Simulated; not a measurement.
Run report: SiH$_{4}$O, molecular dynamics (part 1 of 4)

- system: SiH$_{4}$O
- method: RKS B3LYP/def2-SVP

It belongs to a series of runs on one base structure; here: dynamics from the start.

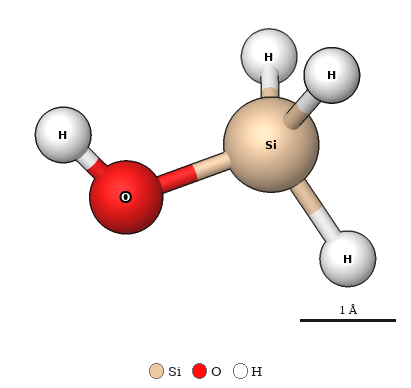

Fig. 1: The starting structure (ball-and-stick view, seen at a tilt).

## The input
```yaml
crystal:
  periodic: [false, false, false]
  atoms:
    - { symbol: Si, position_ang: [-0.022638, -0.026212, -0.002045] }
    - { symbol: O, position_ang: [-0.007749, -0.103682, 1.665938] }
    - { symbol: H, position_ang: [-0.859673, -0.144722, 2.115391] }
    - { symbol: H, position_ang: [1.399717, 0.020782, -0.426715] }
    - { symbol: H, position_ang: [-0.732242, 1.19216, -0.501142] }
    - { symbol: H, position_ang: [-0.685515, -1.219726, -0.612926] }
basis:
  gaussian: { orbitals: def2-SVP }
hamiltonian:
  xc: b3lyp
md:
  timestep: 1.0
  n_steps: 100
  ensemble: nve
  temperature: 100.0
  initial_velocities: maxwell_boltzmann
  seed: 857764
  masses: [{ species: H, mass: 2.014 }]
```

Run as:
```bash
dft run input.yaml --threads 1 --pin off --max-ram 2048MiB --backend cpu --events-out ev --progress --plain --runs-dir out
```

## The program's output
```
Engine: dft, aarch64-unknown-linux-gnu
Functional definition: B3LYP
  parameter a0 = 0.2
  parameter ax = 0.72
  parameter ac = 0.81
  exchange = (1 - a0 - ax)*slater_x + ax*b88_x + a0*exact_x
  correlation = (1 - ac)*vwn_rpa_c + ac*lyp_c
533 factors; integrals over basis functions are off by at most 4.1e-4 eV
mean field evaluation 1: about -9983.0645 eV, gradient 4.8e1 eV
mean field evaluation 2: about -9973.8772 eV, gradient 8.4e1 eV
mean field evaluation 4: about -9987.0099 eV, gradient 8.7e-1 eV
mean field evaluation 8: about -9987.0135 eV, gradient 3.0e-3 eV
mean field -9987.01349147 eV, -367.0159763707 hartree, gradient 7.2e-5 eV, S^2 0.000000; 0 other end points of the search recorded, 0 dependent functions left out
the calculation of the forces begins
reference -9987.01369624 eV, -367.0159838957 hartree; 13, 13 occupied and 39, 39 virtual orbitals, 533 factors
md step     0: t =     0.00 fs  T =   100.0 K  F+E_penalty+E_count = -9987.01349147 eV  E_kin = 0.051704 eV  conserved = -9986.96178747 eV  (20 SCF iters)
these checks for a lower state are left out or cut short: starts, cluster_reference, orbital_swaps, neighbouring_geometries, increment
533 factors; integrals over basis functions are off by at most 4.1e-4 eV
mean field evaluation 16: about -9987.0122 eV, gradient 6.3e-6 eV
mean field -9987.01219860 eV, -367.0159288586 hartree, gradient 1.0e-5 eV, S^2 0.000000; 0 other end points of the search recorded, 0 dependent functions left out
the calculation of the forces begins
reference -9987.01240307 eV, -367.0159363725 hartree; 13, 13 occupied and 39, 39 virtual orbitals, 533 factors
md step     1: t =     1.00 fs  T =    97.6 K  F+E_penalty+E_count = -9987.01219860 eV  E_kin = 0.050475 eV  conserved = -9986.96172354 eV  (22 SCF iters)
[... from here on the SCF iterations and repeated set-up lines of each step are left out, up to the last step ...]
md step     2: t =     2.00 fs  T =    92.0 K  F+E_penalty+E_count = -9987.00918572 eV  E_kin = 0.047575 eV  conserved = -9986.96161050 eV  (22 SCF iters)
md step     3: t =     3.00 fs  T =    86.1 K  F+E_penalty+E_count = -9987.00609720 eV  E_kin = 0.044530 eV  conserved = -9986.96156678 eV  (21 SCF iters)
md step     4: t =     4.00 fs  T =    81.1 K  F+E_penalty+E_count = -9987.00358487 eV  E_kin = 0.041957 eV  conserved = -9986.96162825 eV  (21 SCF iters)
md step     5: t =     5.00 fs  T =    75.6 K  F+E_penalty+E_count = -9987.00079298 eV  E_kin = 0.039090 eV  conserved = -9986.96170337 eV  (21 SCF iters)
md step     6: t =     6.00 fs  T =    67.7 K  F+E_penalty+E_count = -9986.99667157 eV  E_kin = 0.034981 eV  conserved = -9986.96169038 eV  (21 SCF iters)
md step     7: t =     7.00 fs  T =    57.8 K  F+E_penalty+E_count = -9986.99146361 eV  E_kin = 0.029873 eV  conserved = -9986.96159109 eV  (21 SCF iters)
md step     8: t =     8.00 fs  T =    48.7 K  F+E_penalty+E_count = -9986.98669697 eV  E_kin = 0.025203 eV  conserved = -9986.96149377 eV  (21 SCF iters)
md step     9: t =     9.00 fs  T =    43.3 K  F+E_penalty+E_count = -9986.98386592 eV  E_kin = 0.022386 eV  conserved = -9986.96147993 eV  (21 SCF iters)
md step    10: t =    10.00 fs  T =    41.8 K  F+E_penalty+E_count = -9986.98318710 eV  E_kin = 0.021633 eV  conserved = -9986.96155407 eV  (21 SCF iters)
md step    11: t =    11.00 fs  T =    42.3 K  F+E_penalty+E_count = -9986.98353193 eV  E_kin = 0.021892 eV  conserved = -9986.96163996 eV  (21 SCF iters)
md step    12: t =    12.00 fs  T =    42.5 K  F+E_penalty+E_count = -9986.98359400 eV  E_kin = 0.021948 eV  conserved = -9986.96164550 eV  (21 SCF iters)
md step    13: t =    13.00 fs  T =    42.0 K  F+E_penalty+E_count = -9986.98326712 eV  E_kin = 0.021708 eV  conserved = -9986.96155890 eV  (21 SCF iters)
md step    14: t =    14.00 fs  T =    43.2 K  F+E_penalty+E_count = -9986.98379653 eV  E_kin = 0.022318 eV  conserved = -9986.96147867 eV  (21 SCF iters)
md step    15: t =    15.00 fs  T =    48.0 K  F+E_penalty+E_count = -9986.98632803 eV  E_kin = 0.024820 eV  conserved = -9986.96150817 eV  (21 SCF iters)
md step    16: t =    16.00 fs  T =    55.7 K  F+E_penalty+E_count = -9986.99041771 eV  E_kin = 0.028792 eV  conserved = -9986.96162611 eV  (21 SCF iters)
md step    17: t =    17.00 fs  T =    63.1 K  F+E_penalty+E_count = -9986.99433598 eV  E_kin = 0.032622 eV  conserved = -9986.96171394 eV  (21 SCF iters)
md step    18: t =    18.00 fs  T =    67.9 K  F+E_penalty+E_count = -9986.99678422 eV  E_kin = 0.035085 eV  conserved = -9986.96169896 eV  (22 SCF iters)
md step    19: t =    19.00 fs  T =    70.3 K  F+E_penalty+E_count = -9986.99798251 eV  E_kin = 0.036361 eV  conserved = -9986.96162127 eV  (21 SCF iters)
md step    20: t =    20.00 fs  T =    72.6 K  F+E_penalty+E_count = -9986.99909883 eV  E_kin = 0.037525 eV  conserved = -9986.96157395 eV  (21 SCF iters)
md step    21: t =    21.00 fs  T =    75.9 K  F+E_penalty+E_count = -9987.00084728 eV  E_kin = 0.039236 eV  conserved = -9986.96161162 eV  (21 SCF iters)
md step    22: t =    22.00 fs  T =    79.2 K  F+E_penalty+E_count = -9987.00264840 eV  E_kin = 0.040942 eV  conserved = -9986.96170595 eV  (21 SCF iters)
md step    23: t =    23.00 fs  T =    79.9 K  F+E_penalty+E_count = -9987.00306622 eV  E_kin = 0.041298 eV  conserved = -9986.96176796 eV  (21 SCF iters)
md step    24: t =    24.00 fs  T =    76.3 K  F+E_penalty+E_count = -9987.00116342 eV  E_kin = 0.039436 eV  conserved = -9986.96172700 eV  (21 SCF iters)
md step    25: t =    25.00 fs  T =    69.5 K  F+E_penalty+E_count = -9986.99754531 eV  E_kin = 0.035933 eV  conserved = -9986.96161200 eV  (21 SCF iters)
md step    26: t =    26.00 fs  T =    62.6 K  F+E_penalty+E_count = -9986.99390605 eV  E_kin = 0.032369 eV  conserved = -9986.96153747 eV  (21 SCF iters)
md step    27: t =    27.00 fs  T =    57.6 K  F+E_penalty+E_count = -9986.99134835 eV  E_kin = 0.029773 eV  conserved = -9986.96157521 eV  (21 SCF iters)
md step    28: t =    28.00 fs  T =    53.5 K  F+E_penalty+E_count = -9986.98934185 eV  E_kin = 0.027676 eV  conserved = -9986.96166615 eV  (21 SCF iters)
md step    29: t =    29.00 fs  T =    48.1 K  F+E_penalty+E_count = -9986.98656917 eV  E_kin = 0.024872 eV  conserved = -9986.96169687 eV  (21 SCF iters)
md step    30: t =    30.00 fs  T =    40.5 K  F+E_penalty+E_count = -9986.98258365 eV  E_kin = 0.020953 eV  conserved = -9986.96163074 eV  (21 SCF iters)
md step    31: t =    31.00 fs  T =    32.6 K  F+E_penalty+E_count = -9986.97837845 eV  E_kin = 0.016846 eV  conserved = -9986.96153205 eV  (21 SCF iters)
md step    32: t =    32.00 fs  T =    27.0 K  F+E_penalty+E_count = -9986.97544639 eV  E_kin = 0.013957 eV  conserved = -9986.96148973 eV  (21 SCF iters)
md step    33: t =    33.00 fs  T =    24.9 K  F+E_penalty+E_count = -9986.97443187 eV  E_kin = 0.012894 eV  conserved = -9986.96153751 eV  (21 SCF iters)
md step    34: t =    34.00 fs  T =    25.1 K  F+E_penalty+E_count = -9986.97461460 eV  E_kin = 0.012987 eV  conserved = -9986.96162716 eV  (21 SCF iters)
md step    35: t =    35.00 fs  T =    25.1 K  F+E_penalty+E_count = -9986.97465161 eV  E_kin = 0.012985 eV  conserved = -9986.96166688 eV  (21 SCF iters)
md step    36: t =    36.00 fs  T =    23.9 K  F+E_penalty+E_count = -9986.97396250 eV  E_kin = 0.012355 eV  conserved = -9986.96160775 eV  (21 SCF iters)
md step    37: t =    37.00 fs  T =    23.1 K  F+E_penalty+E_count = -9986.97343041 eV  E_kin = 0.011921 eV  conserved = -9986.96150915 eV  (21 SCF iters)
md step    38: t =    38.00 fs  T =    25.2 K  F+E_penalty+E_count = -9986.97449773 eV  E_kin = 0.013010 eV  conserved = -9986.96148785 eV  (21 SCF iters)
md step    39: t =    39.00 fs  T =    30.7 K  F+E_penalty+E_count = -9986.97746334 eV  E_kin = 0.015885 eV  conserved = -9986.96157884 eV  (22 SCF iters)
md step    40: t =    40.00 fs  T =    37.3 K  F+E_penalty+E_count = -9986.98098243 eV  E_kin = 0.019294 eV  conserved = -9986.96168873 eV  (21 SCF iters)
md step    41: t =    41.00 fs  T =    42.0 K  F+E_penalty+E_count = -9986.98342056 eV  E_kin = 0.021710 eV  conserved = -9986.96171067 eV  (21 SCF iters)
md step    42: t =    42.00 fs  T =    44.1 K  F+E_penalty+E_count = -9986.98443272 eV  E_kin = 0.022793 eV  conserved = -9986.96164010 eV  (21 SCF iters)
md step    43: t =    43.00 fs  T =    45.5 K  F+E_penalty+E_count = -9986.98506311 eV  E_kin = 0.023501 eV  conserved = -9986.96156174 eV  (21 SCF iters)
md step    44: t =    44.00 fs  T =    48.2 K  F+E_penalty+E_count = -9986.98648755 eV  E_kin = 0.024929 eV  conserved = -9986.96155824 eV  (21 SCF iters)
md step    45: t =    45.00 fs  T =    52.4 K  F+E_penalty+E_count = -9986.98875529 eV  E_kin = 0.027117 eV  conserved = -9986.96163813 eV  (21 SCF iters)
md step    46: t =    46.00 fs  T =    56.0 K  F+E_penalty+E_count = -9986.99066066 eV  E_kin = 0.028933 eV  conserved = -9986.96172816 eV  (21 SCF iters)
md step    47: t =    47.00 fs  T =    56.3 K  F+E_penalty+E_count = -9986.99086402 eV  E_kin = 0.029129 eV  conserved = -9986.96173500 eV  (21 SCF iters)
md step    48: t =    48.00 fs  T =    53.5 K  F+E_penalty+E_count = -9986.98928185 eV  E_kin = 0.027639 eV  conserved = -9986.96164292 eV  (21 SCF iters)
md step    49: t =    49.00 fs  T =    49.8 K  F+E_penalty+E_count = -9986.98728353 eV  E_kin = 0.025734 eV  conserved = -9986.96154966 eV  (21 SCF iters)
md step    50: t =    50.00 fs  T =    47.7 K  F+E_penalty+E_count = -9986.98623755 eV  E_kin = 0.024674 eV  conserved = -9986.96156312 eV  (20 SCF iters)
md step    51: t =    51.00 fs  T =    47.0 K  F+E_penalty+E_count = -9986.98594937 eV  E_kin = 0.024284 eV  conserved = -9986.96166525 eV  (21 SCF iters)
md step    52: t =    52.00 fs  T =    44.8 K  F+E_penalty+E_count = -9986.98492116 eV  E_kin = 0.023186 eV  conserved = -9986.96173466 eV  (21 SCF iters)
md step    53: t =    53.00 fs  T =    39.5 K  F+E_penalty+E_count = -9986.98211605 eV  E_kin = 0.020421 eV  conserved = -9986.96169513 eV  (21 SCF iters)
md step    54: t =    54.00 fs  T =    31.9 K  F+E_penalty+E_count = -9986.97810650 eV  E_kin = 0.016518 eV  conserved = -9986.96158891 eV  (22 SCF iters)
md step    55: t =    55.00 fs  T =    25.1 K  F+E_penalty+E_count = -9986.97448068 eV  E_kin = 0.012965 eV  conserved = -9986.96151562 eV  (19 SCF iters)
md step    56: t =    56.00 fs  T =    20.9 K  F+E_penalty+E_count = -9986.97234914 eV  E_kin = 0.010814 eV  conserved = -9986.96153481 eV  (20 SCF iters)
md step    57: t =    57.00 fs  T =    19.0 K  F+E_penalty+E_count = -9986.97143239 eV  E_kin = 0.009814 eV  conserved = -9986.96161790 eV  (20 SCF iters)
md step    58: t =    58.00 fs  T =    17.1 K  F+E_penalty+E_count = -9986.97049909 eV  E_kin = 0.008827 eV  conserved = -9986.96167240 eV  (22 SCF iters)
md step    59: t =    59.00 fs  T =    13.8 K  F+E_penalty+E_count = -9986.96876505 eV  E_kin = 0.007138 eV  conserved = -9986.96162754 eV  (22 SCF iters)
md step    60: t =    60.00 fs  T =    10.5 K  F+E_penalty+E_count = -9986.96692466 eV  E_kin = 0.005405 eV  conserved = -9986.96151917 eV  (20 SCF iters)
md step    61: t =    61.00 fs  T =     9.9 K  F+E_penalty+E_count = -9986.96658459 eV  E_kin = 0.005117 eV  conserved = -9986.96146736 eV  (22 SCF iters)
md step    62: t =    62.00 fs  T =    13.5 K  F+E_penalty+E_count = -9986.96850145 eV  E_kin = 0.006965 eV  conserved = -9986.96153627 eV  (20 SCF iters)
md step    63: t =    63.00 fs  T =    19.4 K  F+E_penalty+E_count = -9986.97165626 eV  E_kin = 0.010005 eV  conserved = -9986.96165109 eV  (20 SCF iters)
md step    64: t =    64.00 fs  T =    24.5 K  F+E_penalty+E_count = -9986.97433534 eV  E_kin = 0.012642 eV  conserved = -9986.96169289 eV  (22 SCF iters)
md step    65: t =    65.00 fs  T =    27.6 K  F+E_penalty+E_count = -9986.97588150 eV  E_kin = 0.014247 eV  conserved = -9986.96163409 eV  (22 SCF iters)
md step    66: t =    66.00 fs  T =    30.2 K  F+E_penalty+E_count = -9986.97714071 eV  E_kin = 0.015590 eV  conserved = -9986.96155028 eV  (20 SCF iters)
md step    67: t =    67.00 fs  T =    34.5 K  F+E_penalty+E_count = -9986.97935639 eV  E_kin = 0.017824 eV  conserved = -9986.96153246 eV  (19 SCF iters)
md step    68: t =    68.00 fs  T =    41.0 K  F+E_penalty+E_count = -9986.98278864 eV  E_kin = 0.021183 eV  conserved = -9986.96160579 eV  (20 SCF iters)
md step    69: t =    69.00 fs  T =    47.6 K  F+E_penalty+E_count = -9986.98632663 eV  E_kin = 0.024617 eV  conserved = -9986.96170985 eV  (22 SCF iters)
md step    70: t =    70.00 fs  T =    51.6 K  F+E_penalty+E_count = -9986.98841319 eV  E_kin = 0.026665 eV  conserved = -9986.96174808 eV  (22 SCF iters)
md step    71: t =    71.00 fs  T =    51.9 K  F+E_penalty+E_count = -9986.98849384 eV  E_kin = 0.026812 eV  conserved = -9986.96168161 eV  (22 SCF iters)
md step    72: t =    72.00 fs  T =    50.2 K  F+E_penalty+E_count = -9986.98756199 eV  E_kin = 0.025977 eV  conserved = -9986.96158521 eV  (22 SCF iters)
md step    73: t =    73.00 fs  T =    49.2 K  F+E_penalty+E_count = -9986.98703219 eV  E_kin = 0.025458 eV  conserved = -9986.96157414 eV  (19 SCF iters)
md step    74: t =    74.00 fs  T =    49.1 K  F+E_penalty+E_count = -9986.98706351 eV  E_kin = 0.025401 eV  conserved = -9986.96166243 eV  (19 SCF iters)
md step    75: t =    75.00 fs  T =    47.6 K  F+E_penalty+E_count = -9986.98635835 eV  E_kin = 0.024614 eV  conserved = -9986.96174394 eV  (21 SCF iters)
md step    76: t =    76.00 fs  T =    42.5 K  F+E_penalty+E_count = -9986.98370266 eV  E_kin = 0.021978 eV  conserved = -9986.96172425 eV  (21 SCF iters)
md step    77: t =    77.00 fs  T =    34.3 K  F+E_penalty+E_count = -9986.97937322 eV  E_kin = 0.017753 eV  conserved = -9986.96162026 eV  (21 SCF iters)
md step    78: t =    78.00 fs  T =    25.9 K  F+E_penalty+E_count = -9986.97492325 eV  E_kin = 0.013397 eV  conserved = -9986.96152580 eV  (20 SCF iters)
md step    79: t =    79.00 fs  T =    19.9 K  F+E_penalty+E_count = -9986.97178350 eV  E_kin = 0.010267 eV  conserved = -9986.96151651 eV  (20 SCF iters)
md step    80: t =    80.00 fs  T =    16.5 K  F+E_penalty+E_count = -9986.97010752 eV  E_kin = 0.008520 eV  conserved = -9986.96158719 eV  (20 SCF iters)
md step    81: t =    81.00 fs  T =    13.9 K  F+E_penalty+E_count = -9986.96885171 eV  E_kin = 0.007195 eV  conserved = -9986.96165671 eV  (22 SCF iters)
md step    82: t =    82.00 fs  T =    10.4 K  F+E_penalty+E_count = -9986.96700930 eV  E_kin = 0.005370 eV  conserved = -9986.96163906 eV  (22 SCF iters)
md step    83: t =    83.00 fs  T =     6.5 K  F+E_penalty+E_count = -9986.96488087 eV  E_kin = 0.003344 eV  conserved = -9986.96153717 eV  (21 SCF iters)
md step    84: t =    84.00 fs  T =     4.9 K  F+E_penalty+E_count = -9986.96399030 eV  E_kin = 0.002532 eV  conserved = -9986.96145834 eV  (20 SCF iters)
md step    85: t =    85.00 fs  T =     7.7 K  F+E_penalty+E_count = -9986.96549571 eV  E_kin = 0.004000 eV  conserved = -9986.96149599 eV  (17 SCF iters)
md step    86: t =    86.00 fs  T =    14.0 K  F+E_penalty+E_count = -9986.96883881 eV  E_kin = 0.007228 eV  conserved = -9986.96161089 eV  (20 SCF iters)
md step    87: t =    87.00 fs  T =    20.6 K  F+E_penalty+E_count = -9986.97231192 eV  E_kin = 0.010631 eV  conserved = -9986.96168107 eV  (22 SCF iters)
md step    88: t =    88.00 fs  T =    25.5 K  F+E_penalty+E_count = -9986.97484028 eV  E_kin = 0.013193 eV  conserved = -9986.96164752 eV  (22 SCF iters)
md step    89: t =    89.00 fs  T =    29.6 K  F+E_penalty+E_count = -9986.97688600 eV  E_kin = 0.015321 eV  conserved = -9986.96156476 eV  (20 SCF iters)
md step    90: t =    90.00 fs  T =    35.1 K  F+E_penalty+E_count = -9986.97966731 eV  E_kin = 0.018138 eV  conserved = -9986.96152917 eV  (20 SCF iters)
md step    91: t =    91.00 fs  T =    42.8 K  F+E_penalty+E_count = -9986.98370695 eV  E_kin = 0.022120 eV  conserved = -9986.96158720 eV  (20 SCF iters)
md step    92: t =    92.00 fs  T =    51.1 K  F+E_penalty+E_count = -9986.98811912 eV  E_kin = 0.026422 eV  conserved = -9986.96169735 eV  (21 SCF iters)
md step    93: t =    93.00 fs  T =    57.0 K  F+E_penalty+E_count = -9986.99124629 eV  E_kin = 0.029483 eV  conserved = -9986.96176281 eV  (21 SCF iters)
md step    94: t =    94.00 fs  T =    58.8 K  F+E_penalty+E_count = -9986.99212101 eV  E_kin = 0.030401 eV  conserved = -9986.96172038 eV  (21 SCF iters)
md step    95: t =    95.00 fs  T =    57.6 K  F+E_penalty+E_count = -9986.99138261 eV  E_kin = 0.029765 eV  conserved = -9986.96161728 eV  (21 SCF iters)
md step    96: t =    96.00 fs  T =    56.0 K  F+E_penalty+E_count = -9986.99054896 eV  E_kin = 0.028976 eV  conserved = -9986.96157325 eV  (19 SCF iters)
md step    97: t =    97.00 fs  T =    55.4 K  F+E_penalty+E_count = -9986.99026622 eV  E_kin = 0.028628 eV  conserved = -9986.96163828 eV  (21 SCF iters)
md step    98: t =    98.00 fs  T =    53.9 K  F+E_penalty+E_count = -9986.98958814 eV  E_kin = 0.027860 eV  conserved = -9986.96172850 eV  (22 SCF iters)
md step    99: t =    99.00 fs  T =    49.2 K  F+E_penalty+E_count = -9986.98718766 eV  E_kin = 0.025454 eV  conserved = -9986.96173338 eV  (21 SCF iters)
these checks for a lower state are left out or cut short: starts, cluster_reference, orbital_swaps, neighbouring_geometries, increment
533 factors; integrals over basis functions are off by at most 4.2e-4 eV
mean field -9986.98298650 eV, -367.0148553335 hartree, gradient 2.3e-5 eV, S^2 0.000000; 0 other end points of the search recorded, 0 dependent functions left out
the calculation of the forces begins
reference -9986.98319117 eV, -367.0148628553 hartree; 13, 13 occupied and 39, 39 virtual orbitals, 533 factors
533 factors; integrals over basis functions are off by at most 4.2e-4 eV
mean field evaluation 608: about -9986.9830 eV, gradient 1.5e-5 eV
mean field -9986.98298650 eV, -367.0148553335 hartree, gradient 2.3e-5 eV, S^2 0.000000; 1 other end points of the search recorded, 0 dependent functions left out
the calculation of the forces begins
reference -9986.98319117 eV, -367.0148628553 hartree; 13, 13 occupied and 39, 39 virtual orbitals, 533 factors
md step   100: t =   100.00 fs  T =    41.3 K  F+E_penalty+E_count = -9986.98298650 eV  E_kin = 0.021346 eV  conserved = -9986.96164075 eV  (22 SCF iters)
```

Time and hardware: the B3LYP/def2-SVP dynamics run behind this (6 atoms in its input) needed 82 s of wall time on one thread of Arm Neoverse V2, with a peak memory of 0.089 GiB. The host was shared, so the time is rough. The program was a development build.
